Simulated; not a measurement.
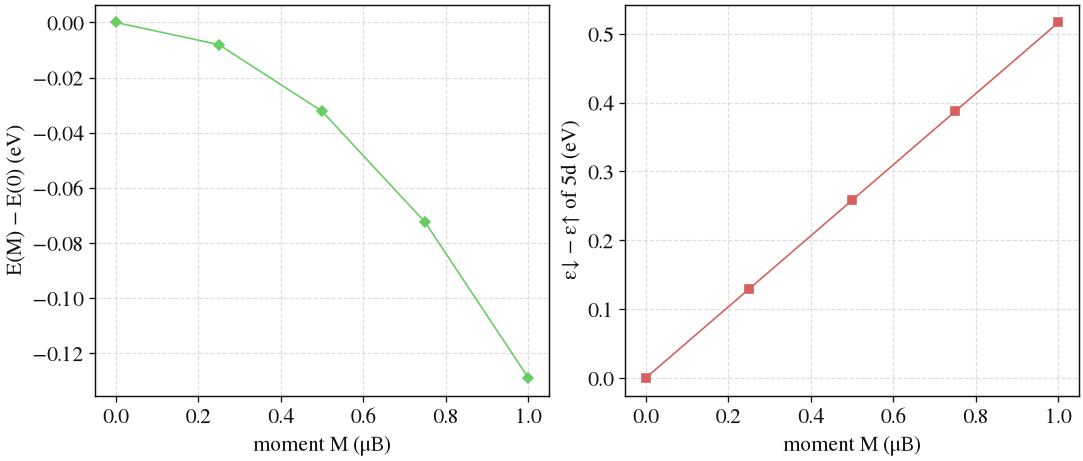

For Pt in [Xe] 4f14 5d9 6s1, the spin moment of the 5d shell is fixed at a series of values. The calculation used the in-house radial solver at this level: scalar-relativistic Kohn-Sham, LDA (Slater exchange, Perdew-Wang correlation), spin-polarised, spherical densities, finite nucleus. The plot shows the energy and the exchange splitting.

Q: Describe both curves.

A: The energy falls with the moment, to −0.129 eV at M = 1 μB, the largest moment run; with one electron or hole in the shell the exact energy would hardly depend on M, so most of the fall is the functional's fractional-spin error. A fit E = −I M²/4 gives an exchange integral I of about 0.52 eV, and the exchange splitting grows nearly in proportion to M, to 0.516 eV (0.52 eV per μB).

Cost: 5 timed runs behind this took 0.28 s of wall time each, on one thread (processor not recorded).
